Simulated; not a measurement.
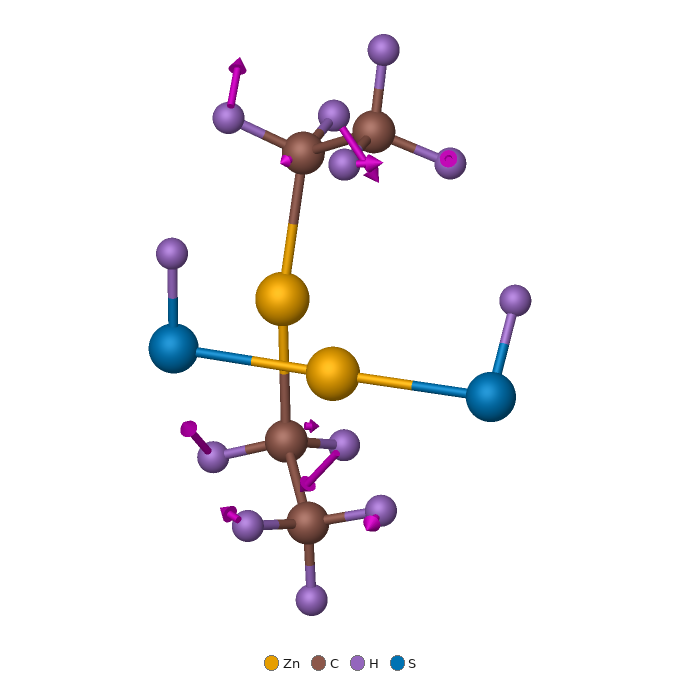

The arrows show one normal mode. Harmonic vibrations computed with RKS PBE0-D4/def2-TZVP at a stationary point of the same level.

### What kind of motion is it?

Mostly H–C–Zn bending.

### Estimate its harmonic wavenumber.

588 cm⁻¹; it is mode 21 of 54 counted from the lowest.

Time and hardware: the PBE0-D4/def2-TZVP vibrational analysis behind this took 9.5 min of wall time on one NVIDIA H100 GPU, with 4 threads of AMD EPYC 7R13. Shared host and GPU; development build.
